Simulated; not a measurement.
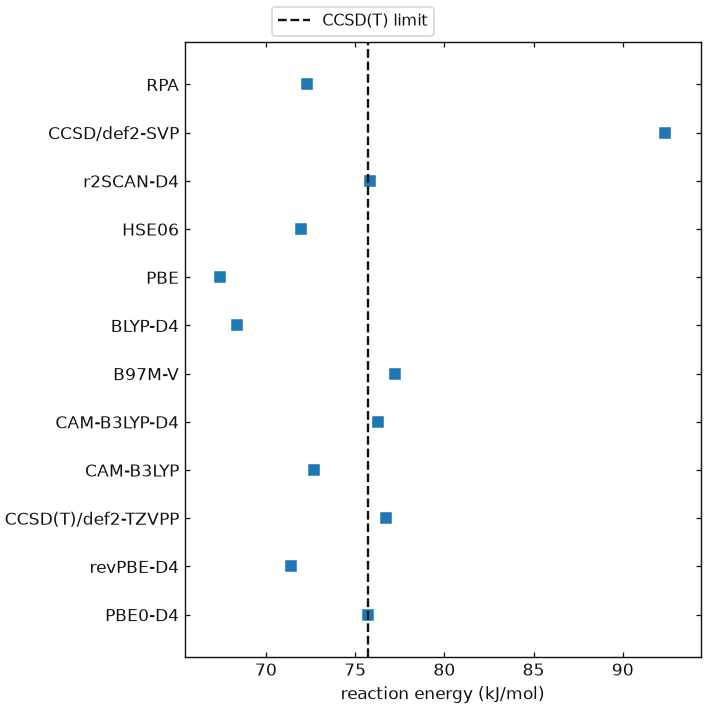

Electronic reaction energy of C₂H₇B₂Cl (BB(C)CCl) + HBr (Br) → CH₂BrCl (ClCBr) + CH₆B₂ (BBC) (SMILES in brackets) at several levels (functionals in def2-TZVPP unless a basis is named), isolated molecules at PBE0-D4 triple-zeta geometries, minima by their frequencies, no zero-point or thermal terms. The line is frozen-core CCSD(T) at the basis limit (MP2 extrapolated from triple and quadruple zeta, plus CCSD(T) less MP2 in a smaller set). RPA holds a correlation term that converges slowly with the basis, so part of the distance to the limit is basis error. No dispersion term is added to HSE06, PBE and CAM-B3LYP. The distance of CCSD/def2-SVP and CCSD(T)/def2-TZVPP to the limit includes basis error.

**Which level comes closest to the line (CCSD(T) limit), and which misses most?**

Closest PBE0-D4 (75.7 kJ/mol), against 75.7 kJ/mol; farthest CCSD/def2-SVP (92.4 kJ/mol).

**What range do the values span, the line included?**

From 67.4 kJ/mol (PBE) to 92.4 kJ/mol (CCSD/def2-SVP).

Caveats: no scalar relativity up to krypton; outer-core shells are correlated without core-valence functions, which makes the correlated values less sure; one conformer of each flexible molecule.
